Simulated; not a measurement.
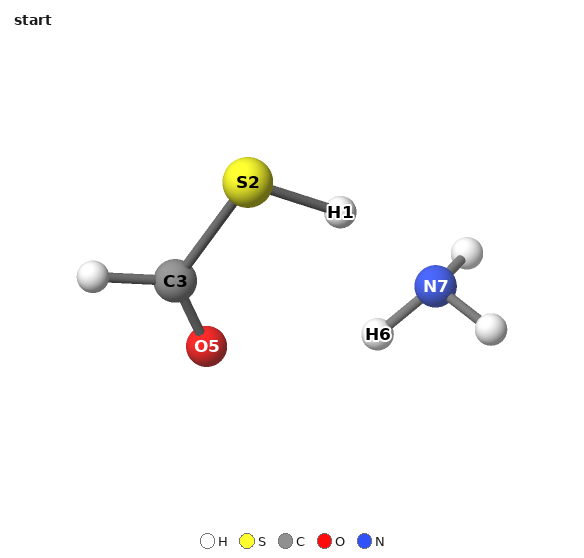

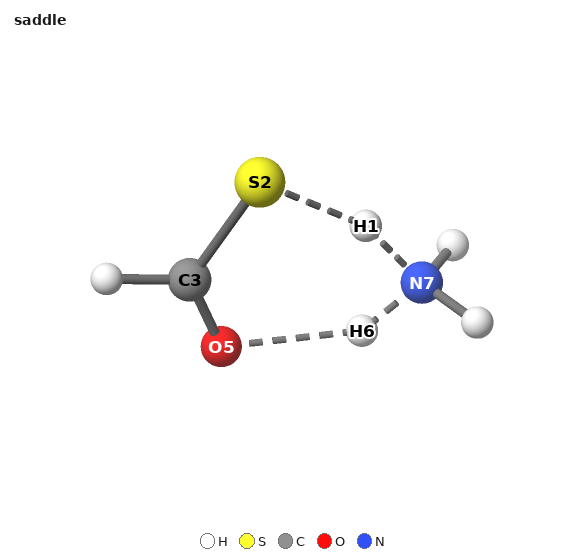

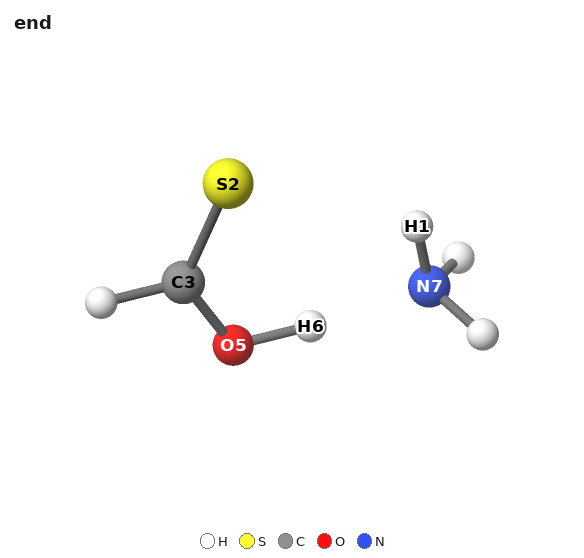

A saddle point and the two end points reached downhill from it. Broken sticks mark bonds that form or break. The species is neutral and a spin singlet. Geometries: PBE0-D4/def2-TZVP; all other levels are single points on them, and energies count from the start as drawn. Program: an electronic-structure code. In CBS estimates cores are frozen, and CCSD(T) − MP2 is taken in the smaller basis.

Which bonds form and which break from start to end?

Formed: H1–N7, O5–H6; broken: H1–S2, H6–N7. At the saddle point H1···N7 is 1.27 Å, O5···H6 is 1.85 Å, H1···S2 is 1.67 Å, H6···N7 is 1.03 Å.

Give the electronic barrier and the reaction energy from start to end in eV (no zero-point energy) with CCSD(T)/CBS (MP2 limit from def2-TZVPP and def2-QZVPP plus CCSD(T) − MP2); PBE-D4/def2-TZVPP; r2SCAN0-D4/def2-TZVPP; BHLYP-D4/def2-TZVPP; SPW92 (LDA)/def2-TZVPP; r2SCAN-D4/def2-TZVPP; ωB97X-V/def2-TZVPP; direct RPA on PBE orbitals (frozen core)/def2-TZVPP.

```csv
level,barrier,reaction energy
CCSD(T)/CBS (MP2 limit from def2-TZVPP and def2-QZVPP plus CCSD(T) − MP2),0.233,−0.206
PBE-D4/def2-TZVPP,0.061,−0.157
r2SCAN0-D4/def2-TZVPP,0.132,−0.213
BHLYP-D4/def2-TZVPP,0.276,−0.185
SPW92 (LDA)/def2-TZVPP,−0.149,−0.307
r2SCAN-D4/def2-TZVPP,0.088,−0.173
ωB97X-V/def2-TZVPP,0.243,−0.156
direct RPA on PBE orbitals (frozen core)/def2-TZVPP,0.294,−0.175
```

Where the saddle lies below an end point, that level has no barrier at this geometry, which was found with another level.

Timing: 21 of the runs behind this (inputs of 9 atoms) took 1.2 to 4.8 s of wall time each (median 2.5 s), on 4 threads (processor not recorded). Among them: PBE-D4/def2-TZVPP (3 runs), 1.4 to 1.8 s each; BHLYP-D4/def2-TZVPP (3 runs), 1.9 to 2.1 s each; r2SCAN-D4/def2-TZVPP (3 runs), 2.5 to 2.8 s each; r2SCAN0-D4/def2-TZVPP (3 runs), 2.4 to 3 s each; wB97X-V/def2-TZVPP (3 runs), 4.1 to 4.8 s each. The times give a sense of scale, and aren't a controlled comparison. The program was a development build.
